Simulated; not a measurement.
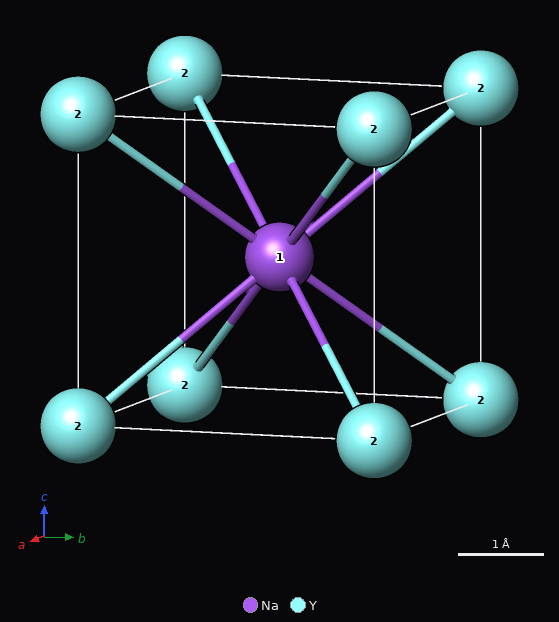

*The structure as given in the input (ball-and-stick view of the cell of the calculation, seen slightly off an axis; atoms are numbered from 1 in the order of the input).*

Near neighbours in the crystal (not all of them lie inside the picture): Na has 8 Y at 3.24 Å; Y has 8 Na at 3.24 Å.

**NaY: elastic-constant calculation (part 1 of 2)**

- system: NaY (Pm-3m, 2 atoms in the cell)
- method: DFT PBEsol, scalar-relativistic, plane waves, PAW, no spin polarisation

It belongs to a series of runs on one base structure; here: elastic constants, atoms relaxed. Figures and captions count atoms from 1; the log counts them from 0 in places.

### The input
```yaml
crystal:
  lattice:
    - [3.7388807799, 0.0, 0.0]
    - [0.0, 3.7388807799, 0.0]
    - [0.0, 0.0, 3.7388807799]
  atoms:
    - { symbol: Na, position: [0.5, 0.5, 0.5] }
    - { symbol: "Y", position: [0.0, 0.0, 0.0] }
basis:
  ecutwfc: 420
kpoints:
  mp_grid: { grid: [12, 12, 12] }
hamiltonian:
  xc: pbesol
scf:
  occupations: { method: fermi_dirac, width: 0.15 }
output:
  forces: true
  stress: true
  eigenvalues: true
elastic:
  mode: relaxed_ion
  amplitude: 0.005
```

Machine: 1 thread of Arm Neoverse V2, 128 GiB of memory available, shared host.

Launched with:
```bash
dft run input.yaml --threads 1 --pin off --max-ram 3072MiB --backend cpu --events-out ev --progress --plain --runs-dir out
```

### Output
```
band count auto-derived: 16 (N_el = 20.0; filled up to band 10; 14 by the electrons, moments and atoms)
Engine: dft, aarch64-unknown-linux-gnu
Pseudopotentials: kind: paw
Pseudopotential: Na, paw, valence charge 9, recommended cutoff 420 eV (normal), Na.paw
Pseudopotential: Y, paw, valence charge 11, recommended cutoff 420 eV (normal), Y.paw
Functional definition: PBEsol
  exchange = pbesol_x
  correlation = pbesol_c
Crystal: 2 atoms, lattice volume = 52.267 Å³
Basis set: ecut = 420 eV, 1021 PW (Γ), exchange–correlation on 54×54×54 points (8 copies of the dense FFT grid, shifted against one another)
Bands: 16, of which v1, the nominal top of the filled ones, is band 10 counted from 1 (9 counted from 0)
Symmetry: 48 space group operations
Space group: Pm-3m (ITA 221), of the structure as read, at distance tolerance 3.7e-5 Å
k-points: 84 of 1728
Non-local potential: Na, projectors of the file, l = 0: 3, l = 1: 2, l = 2: 1
Non-local potential: Y, projectors of the file, l = 0: 3, l = 1: 2, l = 2: 2, l = 3: 1
PAW form: soft (Blöchl's): semilocal exchange-correlation on the pseudo side does not see the compensation charge
PAW frozen core: Na, regenerated for the run's functional, and the local potential with it (the file was generated under x = pbe(κ = 0.804, μ = 0.2195149727645171), c = pbe(β = 0.06672455060314922))
PAW frozen core: Y, regenerated for the run's functional, and the local potential with it (the file was generated under x = pbe(κ = 0.804, μ = 0.2195149727645171), c = pbe(β = 0.06672455060314922))
PAW one-centre angular grid: Na, 110 points (default); XC on 64 Gauss nodes
PAW one-centre angular grid: Y, 590 points (default); XC on 64 Gauss nodes
Initial density: superposition of atomic densities (neutral atoms: chi_scale 0, normalization atom), corrected by the library's trained network
Initial wavefunctions: pseudopotential atomic-orbital guess
Functional: x = pbesol(κ = 0.804, μ = 0.12345679012345678), c = pbesol(β = 0.046)
SCF iter   1: F=—  HF=-5269.976302 eV  |F-HF|=—  |Δ(HF+E_count)|=         —  Δρ=3.35e-3  dr2=2.42e-3  ethr=1.77e-3  ⟨swp⟩=5.0  Hψ=6093  notcnv=0
preconditioner: auto → none  [metal: Δε(μ)=0.035 eV  Ē_g=4.457 eV  σ=0.150 eV  W_gap=0.06  n_scr=6 (ndim 8)  ℏωp=10.3 eV  f_vac=0.000  D(μ)=2.62/eV (n_scr^D=26)  sad-step TF]
SCF iter   2: F=—  HF=-5269.974757 eV  |F-HF|=—  |Δ(HF+E_count)|=   1.54e-3  Δρ=1.37e-3  dr2=4.74e-4  ethr=1.21e-5  ⟨swp⟩=2.1  Hψ=2686  notcnv=0
SCF iter   3: F=—  HF=-5269.974676 eV  |F-HF|=—  |Δ(HF+E_count)|=   8.09e-5  Δρ=3.25e-4  dr2=2.75e-5  ethr=2.37e-6  ⟨swp⟩=2.0  Hψ=2097  notcnv=0
SCF iter   4: F=—  HF=-5269.974714 eV  |F-HF|=—  |Δ(HF+E_count)|=   3.73e-5  Δρ=1.09e-4  dr2=3.93e-6  ethr=1.38e-7  ⟨swp⟩=2.5  Hψ=2338  notcnv=0
SCF iter   5: F=—  HF=-5269.974713 eV  |F-HF|=—  |Δ(HF+E_count)|=   3.90e-7  Δρ=1.37e-5  dr2=6.76e-8  ethr=1.97e-8  ⟨swp⟩=2.2  Hψ=1687  notcnv=0
SCF iter   6: F=—  HF=-5269.974711 eV  |F-HF|=—  |Δ(HF+E_count)|=   2.04e-6  Δρ=6.66e-6  dr2=1.74e-8  ethr=3.38e-10  ⟨swp⟩=2.0  Hψ=2169  notcnv=0
SCF iter   7: F=—  HF=-5269.974711 eV  |F-HF|=—  |Δ(HF+E_count)|=   7.73e-9  Δρ=2.06e-6  dr2=1.70e-9  ethr=8.70e-11  ⟨swp⟩=3.0  Hψ=2286  notcnv=0
SCF iter   8: F=—  HF=-5269.974711 eV  |F-HF|=—  |Δ(HF+E_count)|=  7.80e-10  Δρ=3.03e-7  dr2=3.49e-11  ethr=8.51e-12  ⟨swp⟩=2.1  Hψ=2117  notcnv=0
SCF iter   9: F=—  HF=-5269.974711 eV  |F-HF|=—  |Δ(HF+E_count)|=  1.73e-11  Δρ=2.43e-8  dr2=2.15e-13  ethr=1.74e-13 (applied; sched 1.00e-12)  ⟨swp⟩=2.0  Hψ=2149  notcnv=0
SCF iter  10: F=-5269.974711 eV  HF=-5269.974711 eV  |F-HF|=9.09e-13  |Δ(HF+E_count)|=    0.00e0  Δρ=1.04e-9  dr2=2.27e-16  ethr=1.00e-12  ⟨swp⟩=4.0  Hψ=3658  notcnv=0
SCF 1 converged in 10 iterations: F = -5269.974711 eV  dr2 = 2.27e-16
  greatest PAW one-centre occupation: 1.000 electrons in one spin orbital (limit 2), on the Na atom at site 0 (counted from 0), in its partial waves of l = 0
Crystal: 2 atoms, lattice volume = 51.744 Å³
Symmetry: 16 space group operations
k-points: 196 of 1728
Initial density: handed on by an earlier stage of this run
Initial wavefunctions: those handed on with the density
iter 1 solved again at ethr=1.02e-6 eV; its pass at ethr=3.10e-3 eV (dr2=2.04e-4 eV) is discarded
SCF iter   1: F=—  HF=-5269.954372 eV  |F-HF|=—  |Δ(HF+E_count)|=         —  Δρ=4.13e-4  dr2=2.12e-4  ethr=1.02e-6  ⟨swp⟩=1.9  Hψ=17549  notcnv=0
preconditioner: auto → none  [metal: Δε(μ)=0.021 eV  Ē_g=4.493 eV  σ=0.150 eV  W_gap=0.04  n_scr=6 (ndim 8)  ℏωp=10.3 eV  f_vac=0.000  D(μ)=2.61/eV (n_scr^D=26)]
SCF iter   2: F=—  HF=-5269.954310 eV  |F-HF|=—  |Δ(HF+E_count)|=   6.29e-5  Δρ=1.60e-4  dr2=1.08e-5  ethr=1.02e-6  ⟨swp⟩=2.0  Hψ=3586  notcnv=0
SCF iter   3: F=—  HF=-5269.954344 eV  |F-HF|=—  |Δ(HF+E_count)|=   3.48e-5  Δρ=5.92e-5  dr2=1.60e-6  ethr=5.39e-8  ⟨swp⟩=1.6  Hψ=4187  notcnv=0
SCF iter   4: F=—  HF=-5269.954343 eV  |F-HF|=—  |Δ(HF+E_count)|=   1.65e-6  Δρ=8.99e-6  dr2=2.27e-8  ethr=7.99e-9  ⟨swp⟩=2.0  Hψ=3483  notcnv=0
SCF iter   5: F=—  HF=-5269.954343 eV  |F-HF|=—  |Δ(HF+E_count)|=  6.09e-10  Δρ=2.80e-6  dr2=3.08e-9  ethr=1.14e-10  ⟨swp⟩=2.0  Hψ=5169  notcnv=0
SCF iter   6: F=—  HF=-5269.954343 eV  |F-HF|=—  |Δ(HF+E_count)|=   1.03e-9  Δρ=5.74e-7  dr2=5.57e-11  ethr=1.54e-11  ⟨swp⟩=2.0  Hψ=4765  notcnv=0
SCF iter   7: F=—  HF=-5269.954343 eV  |F-HF|=—  |Δ(HF+E_count)|=  2.55e-11  Δρ=1.02e-7  dr2=4.64e-12  ethr=2.78e-13 (applied; sched 1.00e-12)  ⟨swp⟩=2.3  Hψ=4677  notcnv=0
SCF iter   8: F=—  HF=-5269.954343 eV  |F-HF|=—  |Δ(HF+E_count)|=  1.82e-12  Δρ=2.86e-8  dr2=2.36e-13  ethr=2.32e-14 (applied; sched 1.00e-12)  ⟨swp⟩=2.6  Hψ=5164  notcnv=0
SCF iter   9: F=-5269.954343 eV  HF=-5269.954343 eV  |F-HF|=9.09e-13  |Δ(HF+E_count)|=  9.09e-13  Δρ=3.09e-9  dr2=2.41e-15  ethr=1.00e-12  ⟨swp⟩=4.0  Hψ=8451  notcnv=0
SCF 2 converged in 9 iterations: F = -5269.954343 eV  dr2 = 2.41e-15
Crystal: 2 atoms, lattice volume = 52.789 Å³
iter 1 solved again at ethr=4.70e-9 eV; its pass at ethr=3.10e-3 eV (dr2=9.40e-7 eV) is discarded
SCF iter   1: F=—  HF=-5269.993553 eV  |F-HF|=—  |Δ(HF+E_count)|=         —  Δρ=2.01e-4  dr2=9.64e-7  ethr=4.70e-9  ⟨swp⟩=2.5  Hψ=16415  notcnv=0
preconditioner: auto → none  [metal: Δε(μ)=0.003 eV  Ē_g=4.425 eV  σ=0.150 eV  W_gap=0.01  n_scr=6 (ndim 8)  ℏωp=10.2 eV  f_vac=0.000  D(μ)=2.62/eV (n_scr^D=26)]
SCF iter   2: F=—  HF=-5269.993546 eV  |F-HF|=—  |Δ(HF+E_count)|=   6.96e-6  Δρ=1.00e-4  dr2=1.46e-7  ethr=4.70e-9  ⟨swp⟩=1.9  Hψ=3386  notcnv=0
SCF iter   3: F=—  HF=-5269.993534 eV  |F-HF|=—  |Δ(HF+E_count)|=   1.22e-5  Δρ=2.58e-5  dr2=1.39e-8  ethr=7.30e-10  ⟨swp⟩=1.1  Hψ=3185  notcnv=0
SCF iter   4: F=—  HF=-5269.993533 eV  |F-HF|=—  |Δ(HF+E_count)|=   8.54e-7  Δρ=2.22e-6  dr2=1.43e-10  ethr=6.93e-11  ⟨swp⟩=2.8  Hψ=4874  notcnv=0
SCF iter   5: F=—  HF=-5269.993533 eV  |F-HF|=—  |Δ(HF+E_count)|=   6.20e-9  Δρ=1.95e-7  dr2=1.03e-11  ethr=7.15e-13 (applied; sched 1.00e-12)  ⟨swp⟩=2.0  Hψ=4959  notcnv=0
SCF iter   6: F=—  HF=-5269.993533 eV  |F-HF|=—  |Δ(HF+E_count)|=  2.73e-11  Δρ=2.86e-8  dr2=2.59e-13  ethr=5.14e-14 (applied; sched 1.00e-12)  ⟨swp⟩=2.0  Hψ=4858  notcnv=0
SCF iter   7: F=-5269.993533 eV  HF=-5269.993533 eV  |F-HF|=0.00e0  |Δ(HF+E_count)|=  1.82e-12  Δρ=6.91e-9  dr2=8.55e-15  ethr=1.00e-12  ⟨swp⟩=4.0  Hψ=8463  notcnv=0
SCF 3 converged in 7 iterations: F = -5269.993533 eV  dr2 = 8.55e-15
Crystal: 2 atoms, lattice volume = 52.528 Å³
SCF iter   1: F=—  HF=-5269.984314 eV  |F-HF|=—  |Δ(HF+E_count)|=         —  Δρ=6.06e-5  dr2=3.99e-8  ethr=1.00e-12  ⟨swp⟩=8.6  Hψ=21571  notcnv=0
preconditioner: auto → none  [metal: Δε(μ)=0.031 eV  Ē_g=4.442 eV  σ=0.150 eV  W_gap=0.05  n_scr=6 (ndim 8)  ℏωp=10.2 eV  f_vac=0.000  D(μ)=2.62/eV (n_scr^D=26)]
SCF iter   2: F=—  HF=-5269.984312 eV  |F-HF|=—  |Δ(HF+E_count)|=   1.51e-6  Δρ=3.03e-5  dr2=9.95e-9  ethr=1.00e-12  ⟨swp⟩=2.0  Hψ=6941  notcnv=0
SCF iter   3: F=—  HF=-5269.984312 eV  |F-HF|=—  |Δ(HF+E_count)|=   5.04e-7  Δρ=4.04e-7  dr2=1.13e-10  ethr=1.00e-12  ⟨swp⟩=2.0  Hψ=5383  notcnv=0
SCF iter   4: F=—  HF=-5269.984312 eV  |F-HF|=—  |Δ(HF+E_count)|=  5.64e-11  Δρ=5.65e-8  dr2=1.39e-12  ethr=5.63e-13 (applied; sched 1.00e-12)  ⟨swp⟩=3.0  Hψ=5120  notcnv=0
SCF iter   5: F=-5269.984312 eV  HF=-5269.984312 eV  |F-HF|=1.82e-12  |Δ(HF+E_count)|=  1.82e-12  Δρ=1.15e-8  dr2=3.89e-14  ethr=1.00e-12  ⟨swp⟩=4.1  Hψ=9607  notcnv=0
SCF 4 converged in 5 iterations: F = -5269.984312 eV  dr2 = 3.89e-14
Crystal: 2 atoms, lattice volume = 52.005 Å³
SCF iter   1: F=—  HF=-5269.964727 eV  |F-HF|=—  |Δ(HF+E_count)|=         —  Δρ=4.19e-5  dr2=1.89e-8  ethr=1.00e-12  ⟨swp⟩=8.7  Hψ=22100  notcnv=0
preconditioner: auto → none  [metal: Δε(μ)=0.031 eV  Ē_g=4.477 eV  σ=0.150 eV  W_gap=0.05  n_scr=6 (ndim 8)  ℏωp=10.3 eV  f_vac=0.000  D(μ)=2.61/eV (n_scr^D=26)]
SCF iter   2: F=—  HF=-5269.964725 eV  |F-HF|=—  |Δ(HF+E_count)|=   1.78e-6  Δρ=2.09e-5  dr2=4.71e-9  ethr=1.00e-12  ⟨swp⟩=2.0  Hψ=6936  notcnv=0
SCF iter   3: F=—  HF=-5269.964725 eV  |F-HF|=—  |Δ(HF+E_count)|=   5.91e-7  Δρ=3.46e-7  dr2=6.35e-11  ethr=1.00e-12  ⟨swp⟩=2.0  Hψ=5384  notcnv=0
SCF iter   4: F=—  HF=-5269.964725 eV  |F-HF|=—  |Δ(HF+E_count)|=  6.55e-11  Δρ=5.09e-8  dr2=1.29e-12  ethr=3.17e-13 (applied; sched 1.00e-12)  ⟨swp⟩=2.0  Hψ=4775  notcnv=0
SCF iter   5: F=-5269.964725 eV  HF=-5269.964725 eV  |F-HF|=0.00e0  |Δ(HF+E_count)|=  1.82e-12  Δρ=1.00e-8  dr2=3.23e-14  ethr=1.00e-12  ⟨swp⟩=4.0  Hψ=9159  notcnv=0
SCF 5 converged in 5 iterations: F = -5269.964725 eV  dr2 = 3.23e-14
Crystal: 2 atoms, lattice volume = 52.265 Å³
Symmetry: 8 space group operations
k-points: 301 of 1728
iter 1 solved again at ethr=5.76e-7 eV; its pass at ethr=3.10e-3 eV (dr2=1.15e-4 eV) is discarded
SCF iter   1: F=—  HF=-5269.974195 eV  |F-HF|=—  |Δ(HF+E_count)|=         —  Δρ=1.98e-4  dr2=2.26e-5  ethr=5.76e-7  ⟨swp⟩=2.8  Hψ=27379  notcnv=0
preconditioner: auto → none  [metal: Δε(μ)=0.010 eV  Ē_g=4.460 eV  σ=0.150 eV  W_gap=0.02  n_scr=6 (ndim 8)  ℏωp=10.3 eV  f_vac=0.000  D(μ)=2.61/eV (n_scr^D=26)]
SCF iter   2: F=—  HF=-5269.974233 eV  |F-HF|=—  |Δ(HF+E_count)|=   3.83e-5  Δρ=9.67e-5  dr2=5.05e-6  ethr=1.13e-7  ⟨swp⟩=1.0  Hψ=4816  notcnv=0
SCF iter   3: F=—  HF=-5269.974232 eV  |F-HF|=—  |Δ(HF+E_count)|=   1.31e-6  Δρ=5.43e-6  dr2=8.38e-9  ethr=2.53e-8  ⟨swp⟩=1.0  Hψ=4816  notcnv=0
SCF iter   4: F=—  HF=-5269.974231 eV  |F-HF|=—  |Δ(HF+E_count)|=   3.98e-7  Δρ=1.94e-6  dr2=2.59e-9  ethr=4.19e-11  ⟨swp⟩=2.0  Hψ=8226  notcnv=0
SCF iter   5: F=—  HF=-5269.974231 eV  |F-HF|=—  |Δ(HF+E_count)|=   1.12e-9  Δρ=2.29e-7  dr2=1.01e-11  ethr=1.30e-11  ⟨swp⟩=2.3  Hψ=7313  notcnv=0
SCF iter   6: F=—  HF=-5269.974231 eV  |F-HF|=—  |Δ(HF+E_count)|=  4.55e-12  Δρ=6.73e-8  dr2=7.14e-13  ethr=5.05e-14 (applied; sched 1.00e-12)  ⟨swp⟩=2.1  Hψ=7890  notcnv=0
SCF iter   7: F=—  HF=-5269.974231 eV  |F-HF|=—  |Δ(HF+E_count)|=    0.00e0  Δρ=1.85e-8  dr2=1.13e-13  ethr=1.00e-12  ⟨swp⟩=4.0  Hψ=15630  notcnv=0
SCF iter   8: F=-5269.974231 eV  HF=-5269.974231 eV  |F-HF|=0.00e0  |Δ(HF+E_count)|=  9.09e-13  Δρ=2.15e-9  dr2=2.25e-15  ethr=1.00e-12  ⟨swp⟩=4.0  Hψ=12935  notcnv=0
SCF 6 converged in 8 iterations: F = -5269.974231 eV  dr2 = 2.25e-15
iter 1 solved again at ethr=6.12e-10 eV; its pass at ethr=3.10e-3 eV (dr2=1.22e-7 eV) is discarded
```

Time and hardware: the PBEsol elastic-constant run behind this (2 atoms in its input) took 83 s on one thread of Arm Neoverse V2. The machine was shared, and the program was a development build.
